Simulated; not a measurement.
# Band structure of honeycomb BAs 3 layers in an electric field

Honeycomb BAs 3 layers, with a = 3.371 Å in the plane. Computed with PBE (a plane-wave cutoff of 420 eV and 18 × 18 × 1 k-points). The field stands at right angles to the layer. Each panel has its zero at its own valence-band top.

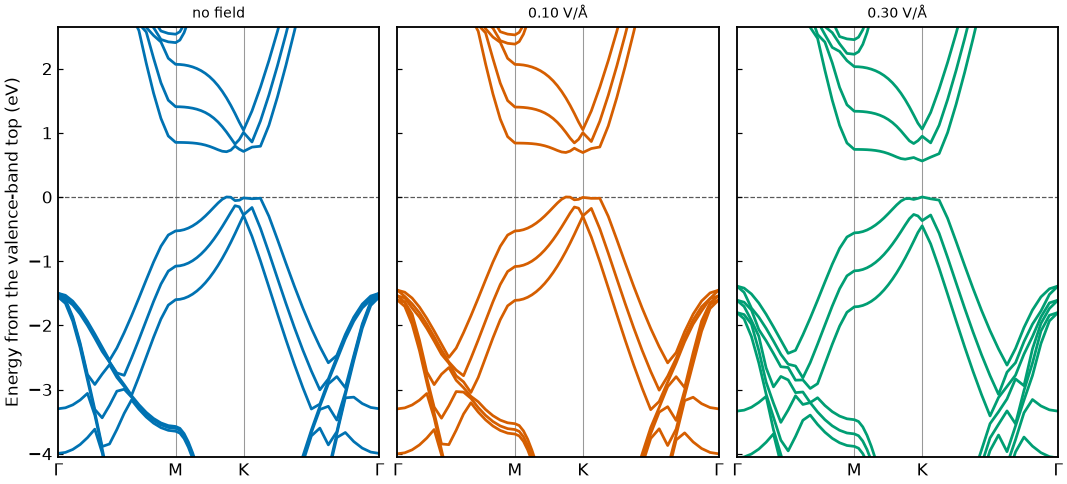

| field | gap on the path (eV) | smallest vertical gap (eV) | valence top | conduction bottom |
| --- | --- | --- | --- | --- |
| no field | 0.70 | 0.70 | between K and M (about 25 % of the way from K) | between K and M (about 25 % of the way from K) |
| 0.10 V/Å | 0.69 | 0.69 | between K and M (about 25 % of the way from K) | K |
| 0.30 V/Å | 0.56 | 0.56 | K | K |

The gap on this path is largest with no field, 0.70 eV, and smallest with 0.30 V/Å, 0.56 eV. Gaps from PBE tend to fall short of measured ones, often by a third or more. The run leaves out spin–orbit coupling, which splits some of these bands by up to a few tenths of an eV.

Run times and hardware (PBE-D3(BJ), BAs, 6 atoms, k-mesh 18×18×1, cutoff 420 eV), all on 2 threads of AMD EPYC 9R14 (Zen 4), shared host:

| run | runs | wall time |
| --- | --- | --- |
| SCF, bands and DOS | 1 | 17 s |
| SCF and bands | 2 | 18 to 19 s each |
